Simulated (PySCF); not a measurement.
# C2H6F2Se: what the fields show

The calculation's input:

```
{"job": {"kind": "uv", "xc": "CAM-B3LYP", "basis": "def2-SVPD", "ip": false, "nstates": 10}, "charge": 0, "multiplicity": 1}
Se    -0.611376    -0.829064     0.018846
F     -0.524636    -0.698427     1.874306
F     -0.545057    -0.750356    -1.839897
C      1.309559    -0.734398    -0.008634
H      1.689183    -1.758850    -0.111926
H      1.627915    -0.299277     0.944689
H      1.595073    -0.140097    -0.883612
C     -1.044431     1.044969     0.007871
H     -2.132631     1.131472     0.118501
H     -0.722211     1.447902    -0.958131
H     -0.543317     1.500627     0.868879
```

Launched as:

```sh
OMP_NUM_THREADS=1 python probes_run.py task.json out
```

Geometry: PBE0-D3(BJ)/def2-SVP.

All numbers below come from PySCF, CAM-B3LYP/def2-SVPD, SCF density, gas phase.

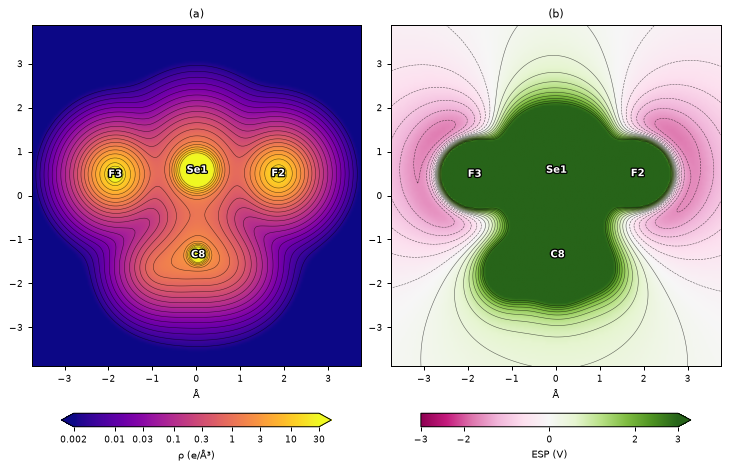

Figure 1. (a) total electron density; (b) electrostatic potential on the plane of atoms F3, Se1 and C8.

> Describe what can be read from this map.

- The section cuts through Se, F and C sites.
- Se–F (1.86 Å): ρ is about 0.81 e/Å³ halfway.
- C–Se (1.92 Å): ρ at the midpoint is about 1.1 e/Å³.
- In this plane, outside the dense part of the molecule, the potential is most negative (−1.7 V) near F2 and F3.

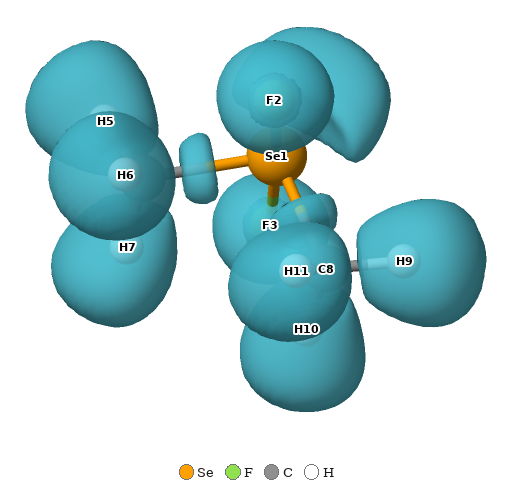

Figure 2. Isosurface of the electron localisation function at 0.75 (cyan), seen at an oblique angle. Only the valence region is drawn (cores and ρ < 0.01 e/Å³ removed).

> Describe the localisation domains.

The surface consists of two regions between bonded C–Se atoms (shared pairs), six regions around hydrogen nuclei, one lobe on Se, pointing away from the bonds (lone pairs) and two regions wrapped around F (its lone pairs, merged into a ring or cap).


Se–F (1.86 Å): the ELF peaks at about 0.85 in the valence shell of F, 0.6 Å from its nucleus, and is about 0.35 at the midpoint. C–Se (1.92 Å): the ELF peaks at about 0.90 between the atoms: a shared electron pair.

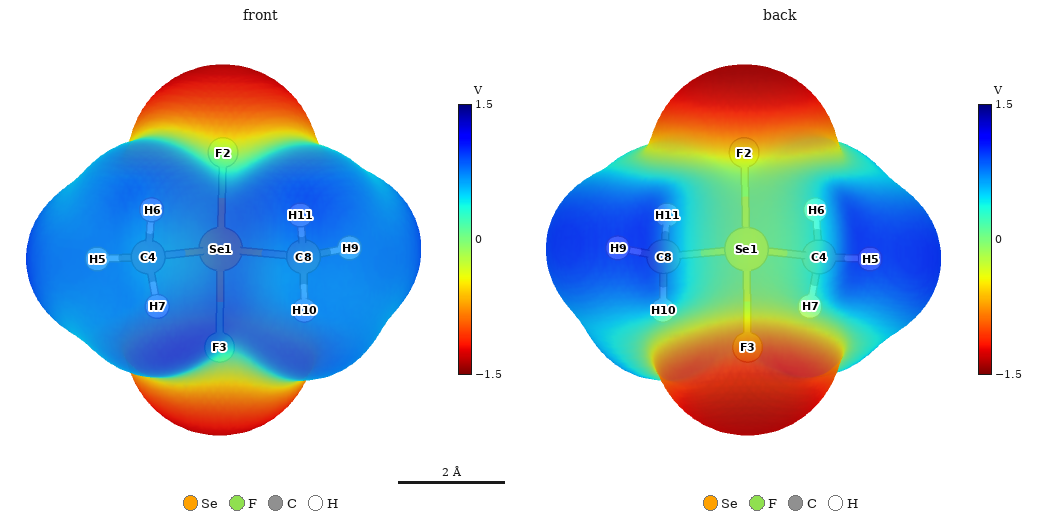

Figure 3. The electrostatic potential painted on the density surface at 0.001 e/bohr³, seen from the front and from behind; the colour scale runs from red (negative) to blue (positive).

> Describe the electrostatic potential map.

The most negative region (about −1.4 V) lies over F2 and F3, the most positive (about +1.0 V) over Se1, H5 and H9.

> How polar is the molecule by this calculation?

Its dipole moment is 1.91 D.

The TDDFT CAM-B3LYP/def2-SVPD run behind this (11 atoms in its input) took 53 s of wall time on one thread of Arm Neoverse V1, with a peak memory of 0.82 GiB. The host was shared, so the time is rough.
